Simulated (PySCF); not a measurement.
**Atomic calculation, with input and output: Si⁻**

System: Si⁻, configuration 1s2 2s2 2p6 3s2 3p3, multiplicity 4.
Method: unrestricted HF, aug-cc-pwCVQZ, non-relativistic, point nucleus (PySCF).

## The input
```python
from pyscf import gto, scf, dft, mp, cc
import basis_set_exchange as bse
mol = gto.M(atom="Si 0 0 0", charge=-1, spin=3, symmetry="D2h",
            basis=gto.basis.parse(bse.get_basis("aug-cc-pwCVQZ", elements=["Si"], fmt="nwchem")))
mf = scf.UHF(mol)
mf.irrep_nelec = {'Ag': (3, 3), 'B1u': (2, 1), 'B2u': (2, 1), 'B3u': (2, 1)}
mf.kernel()
```

The script is an equivalent of what the driver set up; the driver started from orbitals of its own, so the log can be shorter than this script's would be, and it computed the properties (radii, ⟨L²⟩, response) afterwards. It held the occupations shell by shell, which the script's counts by irreducible representation don't always enforce.

Hardware: 1 CPU thread, shared host.

## Log (extracts)
```
damping factor = 0
level_shift factor = 0
DIIS = <class 'pyscf.scf.diis.CDIIS'>
diis_start_cycle = 1
diis_space = 10
diis_damp = 0
SCF conv_tol = 1e-09
SCF conv_tol_grad = None
number electrons alpha = 9  beta = 6
cycle= 1 E= -288.889700341048  delta_E= -1.36e-09  |g|= 9.81e-06  |ddm|= 0.000139
cycle= 2 E= -288.889700341361  delta_E= -3.13e-10  |g|= 4.74e-06  |ddm|= 6.92e-05
converged SCF energy = -288.889700341361  <S^2> = 3.7507512  2S+1 = 4.0003756
```

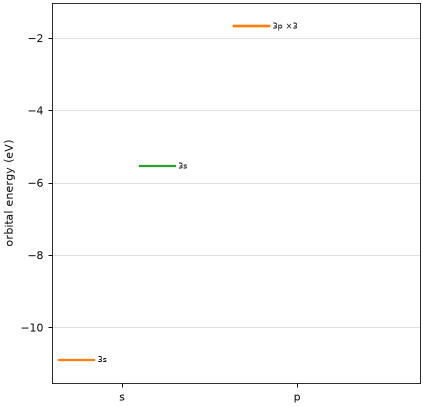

Figure 1. Orbital energies of the mean field, from the top down to −10.9 eV, by angular momentum, α spin at the left of each column and β at the right; ×n counts the orbitals under one label. The highest filled orbital is 3p α at −1.69 eV, the lowest empty one p β at 4.42 eV.

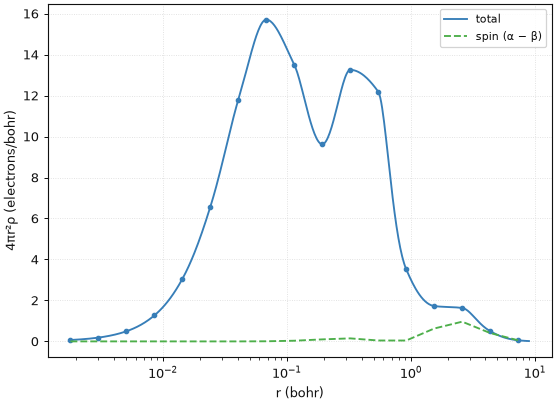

Figure 2. Spherically averaged radial density 4πr²ρ of the mean field and its spin part; markers are the stored points, which are sparse, and the line is a monotone interpolation between them. The largest stored value is 15.7 electrons/bohr at r = 0.068 bohr. Root-mean-square radii of the shells: 1s 0.129, 2p 0.599, 2s 0.614, 3s 2.52, 3p 3.61 bohr.

## Key numbers

| quantity | value |
| --- | --- |
| outcome | converged |
| total energy | −288.889700 hartree |
| kinetic energy | 288.888974 hartree |
| −E/T (1 by the virial theorem at the basis-set limit) | 1.0000 |
| ⟨S²⟩ | 3.751 |
| SCF iterations | 2 |
| CPU time | 24 s (integrals apart) |
